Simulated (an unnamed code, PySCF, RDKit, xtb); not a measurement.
**MoCl4F2: which of the isomers drawn lies lowest?**

A sample of isomers of MoCl4F2 is drawn. Aim: find which of them has the lowest free energy at 298.15 K, then its properties. The sample is small against all isomers, and the most stable one of this formula need not be in it. One structure proposed beforehand is put among the starts (marked given), to see whether the search confirms or beats it.

The funnel: GFN2-xTB relaxations, single points with a density functional, relaxations at PBE0-D4/def2-SVP, harmonic vibrations (at GFN2-xTB), and a last energy at a higher level. All values are calculated.

3 further runs of the same task are left out: 3 set aside as unsound or not needed.

### 1 Drawing up candidates

Isomers were drawn by moving bonds and hydrogen atoms under normal valences; this is a sample, not all of them. O–O, O–halogen and N–halogen bonds and N–N–N chains are not drawn. That gives 1 candidate.

| label | SMILES | spin |
| --- | --- | --- |
| c528 | [F][Mo]([F])([Cl])([Cl])([Cl])[Cl] | singlet |

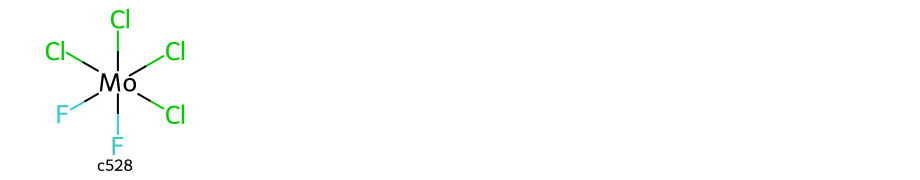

Structural formulas of the candidates.

Candidates are built by distance geometry, with a force field where one applies, in up to four conformers (letters a to d). 6 more come from a given structure, shaken or with two atoms exchanged.

### 2 Cheap relaxation of all starts

All 8 starts are relaxed the same way. One of them, c204 (given structure shaken), in full:

File start.xyz:

```xyz
7
c204
Cl     0.039472    -2.418521     0.636032
Cl     1.554389    -0.655947    -1.784399
Cl     0.281401     3.087368    -0.818023
Cl     1.846264     0.063088     1.788100
F     -1.349782    -0.205414    -1.428497
F     -1.714390     0.271234     1.207114
Mo    -0.058850     0.514455    -0.033108
```

Started as:

```
xtb start.xyz --gfn 2 --opt --uhf 2
```

Output, shortened:

```text
* xtb version 6.7.1
[...]
          :  # basis functions                  58          :
[...]
          :  # electrons                        48          :
[...]
          :  Hamiltonian                  GFN2-xTB          :
[...]
          :  net charge                          0          :
          :  unpaired electrons                  2          :
[...]
   *** convergence criteria satisfied after 28 iterations ***
[...]
   *** GEOMETRY OPTIMIZATION CONVERGED AFTER 19 ITERATIONS ***
[...]
   *** convergence criteria satisfied after 3 iterations ***
[...]
         ::                     SUMMARY                     ::
         :::::::::::::::::::::::::::::::::::::::::::::::::::::
         :: total energy             -29.894702184997 Eh    ::
         :: gradient norm              0.000280855424 Eh/a0 ::
         :: HOMO-LUMO gap              0.832555545649 eV    ::
         ::.................................................::
         :: SCC energy               -29.914508266913 Eh    ::
         :: -> isotropic ES            0.097355141757 Eh    ::
         :: -> anisotropic ES         -0.001638028993 Eh    ::
         :: -> anisotropic XC         -0.001500908233 Eh    ::
         :: -> dispersion             -0.010417307573 Eh    ::
         :: repulsion energy           0.019806081915 Eh    ::
         :: add. restraining           0.000000000000 Eh    ::
         :: total charge               0.000000000001 e     ::
         :::::::::::::::::::::::::::::::::::::::::::::::::::::
[...]
        25        1.0000           -0.3950688             -10.7504 (HOMO)
        26        0.0000           -0.3644729              -9.9178 (LUMO)
[...]
     #   Z          covCN         q      C6AA      α(0)
     1  17 Cl       1.194    -0.070   101.358    15.403
     2  17 Cl       1.258    -0.088   101.918    15.445
     3  17 Cl       0.835    -0.127   103.045    15.529
     4  17 Cl       0.848    -0.058   100.898    15.367
     5   9 F        0.737    -0.267    11.959     4.084
     6   9 F        0.733    -0.336    12.748     4.217
     7  42 Mo       4.697     0.946   337.523    37.786
[...]
     #   Z sym  total        # sym  WBO       # sym  WBO       # sym  WBO
 ---------------------------------------------------------------------------
     1  17 Cl   1.148 --     7 Mo   0.582     2 Cl   0.444
     2  17 Cl   1.274 --     7 Mo   0.712     1 Cl   0.444
     3  17 Cl   1.479 --     7 Mo   1.249
     4  17 Cl   1.633 --     7 Mo   1.396
     5   9 F    1.287 --     7 Mo   1.086
     6   9 F    1.155 --     7 Mo   0.986
     7  42 Mo   6.012 --     4 Cl   1.396     3 Cl   1.249     5 F    1.086
                             6 F    0.986     2 Cl   0.712     1 Cl   0.582
 ---------------------------------------------------------------------------
[...]
molecular dipole:
                 x           y           z       tot (Debye)
 q only:        1.065      -0.139       0.152
   full:        1.024      -0.160       0.337       2.771
molecular quadrupole (traceless):
[...]
          | TOTAL ENERGY              -29.894702184997 Eh   |
          | GRADIENT NORM               0.000280855424 Eh/α |
          | HOMO-LUMO GAP               0.832555545649 eV   |
           -------------------------------------------------
[...]
```

### 3 What the search left

8 of the 8 relaxations converged; the search merged 5 into others by its test of bonds and energy. 3 distinct structures remain:

| label | start | SMILES after | spin | energy (kcal/mol) |
| --- | --- | --- | --- | --- |
| c636 | altered | [F][Mo]([F])([Cl])([Cl])([Cl])[Cl] | singlet | 0.0 |
| c528a | given | [F][Mo]([F])([Cl])([Cl])([Cl])[Cl] | singlet | 5.0 |
| c204 | altered | [F][Mo]([F])([Cl])([Cl])([Cl])[Cl] | triplet | 52.8 |

GFN2-xTB has no spin polarisation, so it can't rank spin states and is rough for open shells.

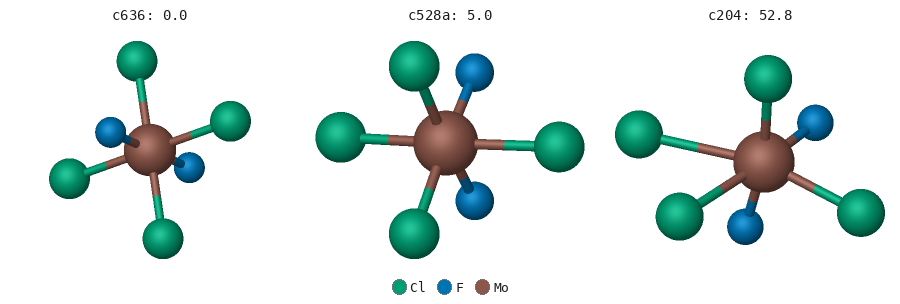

The 3 lowest minima that did not fall apart, with their GFN2-xTB energies in kcal/mol.

### 4 Single points on the low minima

A choice of the minima (the low ones first, few conformers of a pattern, up to a cap) and the lowest that fell apart get a single point at r2SCAN-D4/def2-SVP on the tight-binding geometry, and one at HF/STO-3G for comparison. The first, c528a:

File input.yaml:

```yaml
crystal:
  periodic: [false, false, false]
  atoms:
    - {symbol: Cl, position_ang: [-0.185179, -2.239946, 0.499692]}
    - {symbol: Cl, position_ang: [1.643643, -0.357682, -1.425439]}
    - {symbol: Cl, position_ang: [-0.144292, 2.216018, -0.545690]}
    - {symbol: Cl, position_ang: [1.337862, 0.377072, 1.693779]}
    - {symbol: F, position_ang: [-1.193157, -0.308296, -1.325848]}
    - {symbol: F, position_ang: [-1.427147, 0.254170, 1.062288]}
    - {symbol: Mo, position_ang: [0.029569, -0.009436, -0.004583]}
basis:
  gaussian: {orbitals: def2-SVP}
total_charge: 0
hamiltonian: {xc: r2scan, dispersion: d4}
scf: {lower_state_search: off}
output: {orbitals: {seedname: orbitals}}
```

Started as:

```
dft run input.yaml --threads 2 --pin off --max-ram 6090MiB --events-out events.jsonl --progress --plain --runs-dir runs
```

Output:

```text
Warning: RAYON_NUM_THREADS=2 ignored (pool sized by the plan → 2); use --threads N
Functional definition: r2SCAN
  name "r2SCAN"
  parameter k0 = 0.174
  parameter k1 = 0.065
  parameter a1 = 4.9479
  exchange = r2scan_x(k0 = k0, k1 = k1, a1 = a1)
  correlation = r2scan_c
these checks for a lower state are left out or cut short: stability, starts, cluster_reference, orbital_swaps, neighbouring_geometries, increment
1379 factors; their error is unknown
mean field evaluation 1: about -57355.7352 eV, gradient 5.7e1 eV
mean field evaluation 2: about -57046.6434 eV, gradient 3.5e2 eV
mean field evaluation 4: about -57354.9457 eV, gradient 5.1e1 eV
mean field evaluation 8: about -57361.7909 eV, gradient 5.2e-2 eV
mean field -57361.71314565 eV, -2108.0040769368 hartree, gradient 2.9e-6 eV, S^2 0.000000; 0 other end points of the search recorded, 0 dependent functions left out
reference -57361.71317211 eV, -2108.0040779093 hartree; 50, 50 occupied and 81, 81 virtual orbitals, 1379 factors
Total energy: -57361.79772397 eV, -2108.0071851330 hartree
Checks for a lower state left out: stability, starts, cluster_reference, orbital_swaps, neighbouring_geometries, increment
```

It took 3.6 s on 2 threads of Intel Xeon Platinum 8488C (Sapphire Rapids), shared host; peak memory 0.2 GiB.

Relative energies in kcal/mol, each column from its lowest structure that stays in one piece:

| label | SMILES | spin | GFN2-xTB | HF/STO-3G | r2SCAN-D4/def2-SVP |
| --- | --- | --- | --- | --- | --- |
| c636 | [F][Mo]([F])([Cl])([Cl])([Cl])[Cl] | singlet | 0.0 | 0.0 | 0.0 |
| c528a | [F][Mo]([F])([Cl])([Cl])([Cl])[Cl] | singlet | 5.0 | 12.9 | 2.2 |
| c204 | [F][Mo]([F])([Cl])([Cl])([Cl])[Cl] | triplet | 52.8 | 19.8 | 38.7 |

### 5 Relaxing the best candidates

3 candidates are relaxed at PBE0-D4/def2-SVP (chosen among the lowest in one piece, with other spins of them). The first, c528a:

input.yaml, as its differences from that of step 4:

```diff
@@ -11,6 +11,10 @@
 basis:
-  gaussian: {orbitals: def2-SVP}
-total_charge: 0
-hamiltonian: {xc: r2scan, dispersion: d4}
-scf: {lower_state_search: off}
-output: {orbitals: {seedname: orbitals}}
+  gaussian:
+    orbitals: def2-SVP
+relax:
+  f_tol: 0.006
+scf:
+  lower_state_search: "off"
+hamiltonian:
+  xc: {name: PBE0}
+  dispersion: d4
```

Started as:

```
dft run input.yaml --threads 2 --pin off --max-ram 6090MiB --events-out events.jsonl --progress --plain --runs-dir runs
```

Output, shortened:

```text
Warning: RAYON_NUM_THREADS=2 ignored (pool sized by the plan → 2); use --threads N
[...]
Functional definition: PBE0
  name "PBE0"
[...]
1321 factors; integrals over basis functions are off by at most 2.6e-4 eV
[...]
mean field -57342.96423330 eV, -2107.3150671167 hartree, gradient 6.1e-7 eV, S^2 0.000000; 0 other end points of the search recorded, 0 dependent functions left out
[...]
reference -57342.96428914 eV, -2107.3150691688 hartree; 50, 50 occupied and 81, 81 virtual orbitals, 1321 factors
relax step   1: F+E_penalty+E_count = -57343.28330590 eV  Δ(F+E_penalty+E_count) = +0.000e0 eV  max|allowed force component| = 1.663e0 eV/Å  Δτ_max = 0.0000 Å  (20 SCF iters, accepted)
[...]
relax step   3: F+E_penalty+E_count = -57343.46551030 eV  Δ(F+E_penalty+E_count) = -5.453e-3 eV  max|allowed force component| = 5.609e-2 eV/Å  Δτ_max = 0.0166 Å  (25 SCF iters, accepted)
[...]
relax step   4: F+E_penalty+E_count = -57343.46583171 eV  Δ(F+E_penalty+E_count) = -3.214e-4 eV  max|allowed force component| = 4.911e-3 eV/Å  Δτ_max = 0.0055 Å  (24 SCF iters, accepted)
Total energy: -57343.46588784 eV, -2107.3335025809 hartree
Atom 0 at    -0.133516    -2.230636     0.502566 Å, force    -0.003915    -0.000087    -0.000298 eV/Å
Atom 1 at     1.678585    -0.364485    -1.453274 Å, force     0.002713    -0.000196    -0.000940 eV/Å
Atom 2 at    -0.092818     2.207982    -0.538807 Å, force    -0.003899    -0.000015    -0.000443 eV/Å
Atom 3 at     1.366768     0.384708     1.727651 Å, force     0.002488     0.000267     0.001438 eV/Å
Atom 4 at    -1.239846    -0.317703    -1.367945 Å, force     0.003981    -0.000417    -0.001842 eV/Å
Atom 5 at    -1.481263     0.262356     1.094857 Å, force     0.003544     0.000514     0.002560 eV/Å
Atom 6 at    -0.036611    -0.010323    -0.010850 Å, force    -0.004911    -0.000066    -0.000476 eV/Å
Dipole moment:     0.259558     0.003401     0.024643 e Å
Checks for a lower state left out: stability, starts, cluster_reference, orbital_swaps, neighbouring_geometries, increment
```

Wall time 14 s (2 threads of Intel Xeon Platinum 8488C (Sapphire Rapids), shared host); peak memory 0.34 GiB.

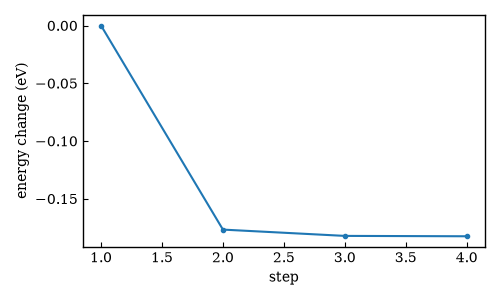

Energy along the run, all evaluated steps.

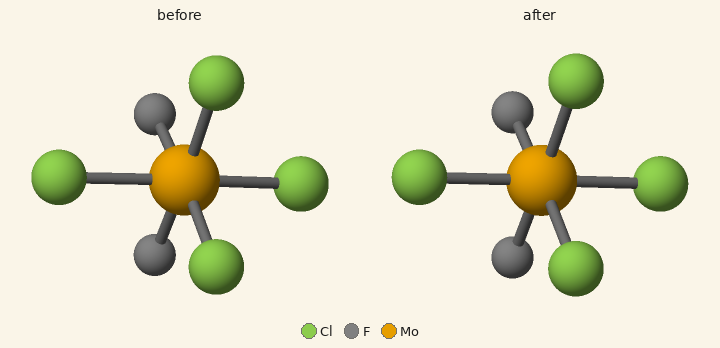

Before and after, at one scale.

After the run. Bond lengths: Cl1–Mo7 2.281 Å, Cl2–Mo7 2.269 Å, Cl3–Mo7 2.281 Å, Cl4–Mo7 2.269 Å, F5–Mo7 1.840 Å, F6–Mo7 1.840 Å. Some angles: Cl1–Mo7–Cl2 91.3°, Cl1–Mo7–Cl3 176.1°, Cl1–Mo7–Cl4 91.3°, Cl1–Mo7–F5 88.6°, Cl1–Mo7–F6 88.6°, Cl2–Mo7–Cl3 91.3°, Cl2–Mo7–Cl4 92.7°, Cl2–Mo7–F5 90.0°, Cl2–Mo7–F6 177.4°, Cl3–Mo7–Cl4 91.3°.

### 6 Ranking at PBE0-D4/def2-SVP

| label | spin | r2SCAN-D4/def2-SVP (kcal/mol) | PBE0-D4/def2-SVP, relaxed (kcal/mol) | time |
| --- | --- | --- | --- | --- |
| c636 | singlet | 0.0 | 0.0 | 13 s |
| c528a | singlet | 2.2 | 1.3 | 14 s |
| c204 | triplet | 38.7 | 23.0 | 2 min |

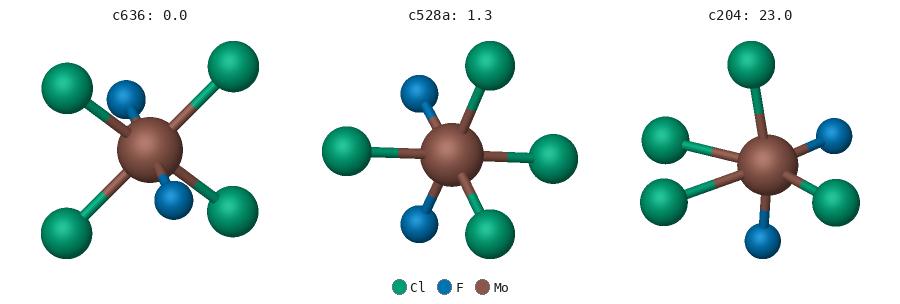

The relaxed structures, with energies at PBE0-D4/def2-SVP in kcal/mol.

### 7 Vibrations and thermal terms

The lowest few go on as finalists. In this search the thermal terms come from GFN2-xTB at its own nearest minimum. The first, c528a:

File start.xyz:

```xyz
7
c528a
Cl    -0.133516    -2.230636     0.502566
Cl     1.678585    -0.364485    -1.453274
Cl    -0.092818     2.207982    -0.538807
Cl     1.366768     0.384708     1.727651
F     -1.239846    -0.317703    -1.367945
F     -1.481263     0.262356     1.094857
Mo    -0.036611    -0.010323    -0.010850
```

Started as:

```
xtb start.xyz --gfn 2 --ohess tight
```

Output, shortened:

```text
* xtb version 6.7.1
[...]
          :  # basis functions                  58          :
[...]
          :  # electrons                        48          :
[...]
          :  Hamiltonian                  GFN2-xTB          :
[...]
          :  net charge                          0          :
          :  unpaired electrons                  0          :
[...]
   *** convergence criteria satisfied after 15 iterations ***
[...]
   *** GEOMETRY OPTIMIZATION CONVERGED AFTER 11 ITERATIONS ***
[...]
   *** convergence criteria satisfied after 3 iterations ***
[...]
         ::                     SUMMARY                     ::
         :::::::::::::::::::::::::::::::::::::::::::::::::::::
         :: total energy             -29.970765447173 Eh    ::
         :: gradient norm              0.000080033860 Eh/a0 ::
         :: HOMO-LUMO gap              2.401632199899 eV    ::
         ::.................................................::
         :: SCC energy               -29.991761567781 Eh    ::
         :: -> isotropic ES            0.115362565203 Eh    ::
         :: -> anisotropic ES         -0.003029734874 Eh    ::
         :: -> anisotropic XC         -0.001434776073 Eh    ::
         :: -> dispersion             -0.010785694844 Eh    ::
         :: repulsion energy           0.020996120608 Eh    ::
         :: add. restraining           0.000000000000 Eh    ::
         :: total charge              -0.000000000000 e     ::
         :::::::::::::::::::::::::::::::::::::::::::::::::::::
[...]
        24        2.0000           -0.4704220             -12.8008 (HOMO)
        25                         -0.3821635             -10.3992 (LUMO)
[...]
     #   Z          covCN         q      C6AA      α(0)
     1  17 Cl       0.848    -0.135   103.318    15.550
     2  17 Cl       0.863    -0.103   102.316    15.474
     3  17 Cl       0.848    -0.135   103.319    15.550
     4  17 Cl       0.863    -0.103   102.316    15.474
     5   9 F        0.737    -0.309    12.429     4.164
     6   9 F        0.737    -0.309    12.429     4.164
     7  42 Mo       4.818     1.095   329.372    37.327
[...]
          | TOTAL ENERGY              -29.970765447234 Eh   |
          | TOTAL ENTHALPY            -29.950973656889 Eh   |
          | TOTAL FREE ENERGY         -29.999211602039 Eh   |
          | GRADIENT NORM               0.000079995707 Eh/α |
[...]
```

### 8 Zero-point energy and free-energy terms

As xtb prints them, at 298.15 K, with its own treatment of low modes:

| label | SMILES | spin | lowest mode (cm⁻¹) | zero-point (kcal/mol) | G − E (kcal/mol) |
| --- | --- | --- | --- | --- | --- |
| c636 | [F][Mo]([F])([Cl])([Cl])([Cl])[Cl] | singlet | 69 | 5.2 | -17.2 |
| c528a | [F][Mo]([F])([Cl])([Cl])([Cl])[Cl] | singlet | 101 | 5.2 | -17.9 |
| c204 | [F][Mo]([F])([Cl])([Cl])([Cl])[Cl] | triplet | 67 | 4.7 | -19.7 |

### 9 Last filter: a higher level

Single points at CCSD(T)/def2-SVP + MP2/def2-TZVPP - MP2/def2-SVP on the refined geometries decide the order.

c636, CCSD(T)/def2-SVP:

File input.yaml:

```yaml
basis:
  gaussian: {orbitals: def2-SVP}
crystal:
  periodic: [false, false, false]
  atoms:
    - symbol: Cl
      position_ang: [0.017419, -2.228033, 0.533567]
    - symbol: Cl
      position_ang: [-1.579090, -0.403668, -1.599106]
    - symbol: Cl
      position_ang: [0.000110, 2.208579, -0.546661]
    - symbol: Cl
      position_ang: [1.596583, 0.384187, 1.586030]
    - symbol: F
      position_ang: [1.323801, -0.306000, -1.244356]
    - symbol: F
      position_ang: [-1.306277, 0.286562, 1.231273]
    - symbol: Mo
      position_ang: [0.008755, -0.009728, -0.006546]
correlation: {method: ccsd_t, frozen_orbitals: {F: 1, Mo: 0, Cl: 5}}
total_charge: 0
```

Started as:

```
dft run input.yaml --threads 2 --pin off --max-ram 6090MiB --events-out events.jsonl --progress --plain --runs-dir runs
```

Output, shortened:

```text
Warning: RAYON_NUM_THREADS=2 ignored (pool sized by the plan → 2); use --threads N
Functional definition: HF
  name "HF"
[...]
1212 factors; integrals over basis functions are off by at most 6.4e-4 eV
[...]
mean field -57244.20222559 eV, -2103.6856302764 hartree, gradient 2.0e-6 eV, S^2 0.000000; 0 other end points of the search recorded, 0 dependent functions left out
22 core orbitals not correlated: weight in the atoms' cores, before any rotation towards them, 1.000 or more for the frozen orbitals, at most 0.000 for the correlated occupied ones
reference -57244.20222559 eV, -2103.6856302764 hartree; 28, 28 occupied and 81, 81 virtual orbitals, 1212 factors
second order -38.03501039 eV of doubles, -0.00000000 eV of singles
cycle   1  -34.33426523 eV  change     3.7e0 eV  update   4.1e-1
[...]
cycle  14  -36.96251032 eV  change    4.5e-5 eV  update   1.6e-5
perturbative correction -1.95441100 eV, -0.0718232795 hartree
Total energy: -57283.11914690 eV, -2105.1158007560 hartree
```

Run time: 45 s. Hardware: 2 threads of Intel Xeon Platinum 8488C (Sapphire Rapids), shared host; peak memory 0.9 GiB.

### 10 c636 at MP2/def2-TZVPP

input.yaml, as its differences from that of step 9:

```diff
@@ -1,3 +1 @@
-basis:
-  gaussian: {orbitals: def2-SVP}
 crystal:
@@ -19,3 +17,7 @@
       position_ang: [0.008755, -0.009728, -0.006546]
-correlation: {method: ccsd_t, frozen_orbitals: {F: 1, Mo: 0, Cl: 5}}
-total_charge: 0
+basis:
+  gaussian:
+    orbitals: def2-TZVPP
+correlation:
+  method: mp2
+  frozen_orbitals: {F: 1, Mo: 0, Cl: 5}
```

Started as:

```
dft run input.yaml --threads 2 --pin off --max-ram 6090MiB --events-out events.jsonl --progress --plain --runs-dir runs
```

Output, shortened:

```text
Warning: RAYON_NUM_THREADS=2 ignored (pool sized by the plan → 2); use --threads N
[... 2 set-up lines as earlier in the session ...]
[...]
1808 factors; integrals over basis functions are off by at most 6.0e-4 eV
[...]
mean field -57269.53042039 eV, -2104.6164242673 hartree, gradient 1.9e-6 eV, S^2 0.000000; 0 other end points of the search recorded, 0 dependent functions left out
22 core orbitals not correlated: weight in the atoms' cores, before any rotation towards them, 1.000 or more for the frozen orbitals, at most 0.000 for the correlated occupied ones
reference -57269.53042039 eV, -2104.6164242673 hartree; 28, 28 occupied and 236, 236 virtual orbitals, 1808 factors
second order -51.85499983 eV of doubles, -0.00000000 eV of singles
Total energy: -57321.38542021 eV, -2106.5220603624 hartree
```

Run time: 24 s. Hardware: 2 threads of Intel Xeon Platinum 8488C (Sapphire Rapids), shared host; peak memory 0.99 GiB.

### 11 c528a at CCSD(T)/def2-SVP

File input.yaml:

```yaml
crystal:
  periodic: [false, false, false]
  atoms:
    - {symbol: Cl, position_ang: [-0.133516, -2.230636, 0.502566]}
    - {symbol: Cl, position_ang: [1.678585, -0.364485, -1.453274]}
    - {symbol: Cl, position_ang: [-0.092818, 2.207982, -0.538807]}
    - {symbol: Cl, position_ang: [1.366768, 0.384708, 1.727651]}
    - {symbol: F, position_ang: [-1.239846, -0.317703, -1.367945]}
    - {symbol: F, position_ang: [-1.481263, 0.262356, 1.094857]}
    - {symbol: Mo, position_ang: [-0.036611, -0.010323, -0.010850]}
basis:
  gaussian: {orbitals: def2-SVP}
correlation: {method: ccsd_t, frozen_orbitals: {F: 1, Mo: 0, Cl: 5}}
```

Started as:

```
dft run input.yaml --threads 2 --pin off --max-ram 6090MiB --events-out events.jsonl --progress --plain --runs-dir runs
```

Output, shortened:

```text
Warning: RAYON_NUM_THREADS=2 ignored (pool sized by the plan → 2); use --threads N
[... 2 set-up lines as earlier in the session ...]
[...]
1211 factors; integrals over basis functions are off by at most 6.2e-4 eV
[...]
mean field -57244.09427801 eV, -2103.6816632763 hartree, gradient 2.1e-6 eV, S^2 0.000000; 4 other end points of the search recorded, 0 dependent functions left out
determinant -57244.09427801 eV, -2103.6816632763 hartree, with singles and doubles -57281.09958241 eV, -2105.0415831298 hartree
determinant -57238.11928315 eV, -2103.4620862650 hartree, with singles and doubles -57275.24919951 eV, -2104.8265855236 hartree
determinant -57237.99576080 eV, -2103.4575469023 hartree, with singles and doubles -57275.28649418 eV, -2104.8279560776 hartree
22 core orbitals not correlated: weight in the atoms' cores, before any rotation towards them, 1.000 or more for the frozen orbitals, at most 0.000 for the correlated occupied ones
reference -57244.09427801 eV, -2103.6816632763 hartree; 28, 28 occupied and 81, 81 virtual orbitals, 1211 factors
second order -38.16455371 eV of doubles, -0.00000000 eV of singles
cycle   1  -37.00957125 eV  change   -4.3e-3 eV  update   4.3e-3
[...]
cycle   9  -37.00095406 eV  change   -2.5e-5 eV  update   2.5e-5
perturbative correction -1.97610614 eV, -0.0726205611 hartree
Total energy: -57283.07133821 eV, -2105.1140438188 hartree
```

Wall time 52 s (2 threads of Intel Xeon Platinum 8488C (Sapphire Rapids), shared host); peak memory 0.94 GiB.

[end of part 1 of 2]
